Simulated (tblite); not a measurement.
```xyz
18
charge 0, multiplicity 1
C    -1.5293    0.7931    0.2449
C    -0.6248   -0.0108   -0.6862
C    -1.1384   -1.4434   -0.8075
Si    1.2067    0.0457   -0.1320
N     1.2669   -0.6344    1.4536
N     1.9194    1.6036    0.0910
H    -2.5652    0.7615   -0.0940
H    -1.4876    0.3904    1.2542
H    -1.2167    1.8348    0.2810
H    -0.6907    0.4424   -1.6822
H    -1.1436   -1.9305    0.1657
H    -0.5071   -2.0242   -1.4772
H    -2.1565   -1.4601   -1.1967
H     2.0324   -0.5863   -1.1748
H     0.8749   -1.5519    1.5868
H     2.1439   -0.5674    1.9444
H     1.9500    2.2258   -0.6989
H     1.6569    2.1177    0.9162
```

Work out the structure from the coordinates.

It has 18 atoms: 3 carbon, 12 hydrogen, 2 nitrogen and 1 silicon (C₃H₁₂N₂Si). As SMILES it reads `CC(C)[SiH](N)N`. It has no ring. Among its groups: Si–H bond, Si–N bond. The point group is C1. Coordination, clear cases only: 3 C tetrahedral; 1 Si tetrahedral.

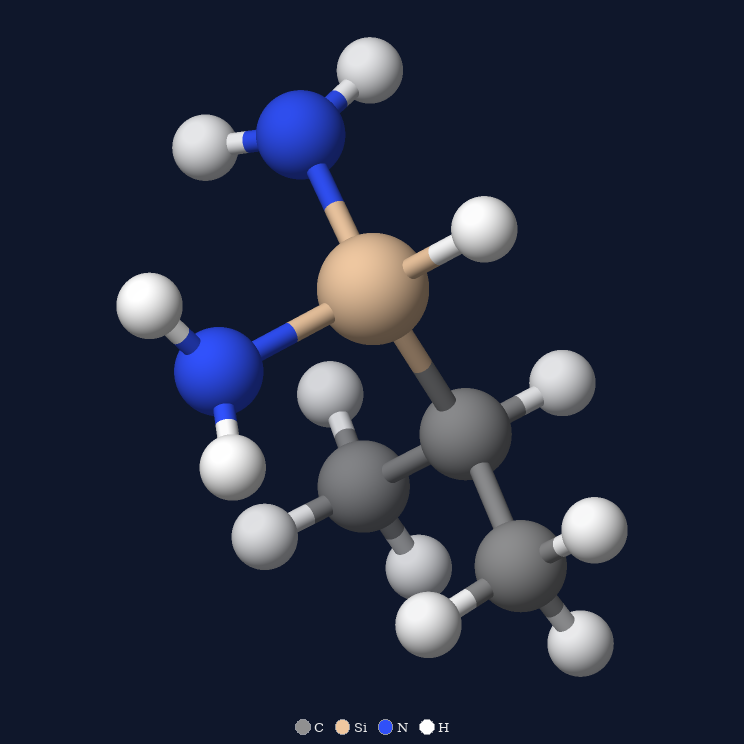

Simulated data, not a measurement (program: tblite).
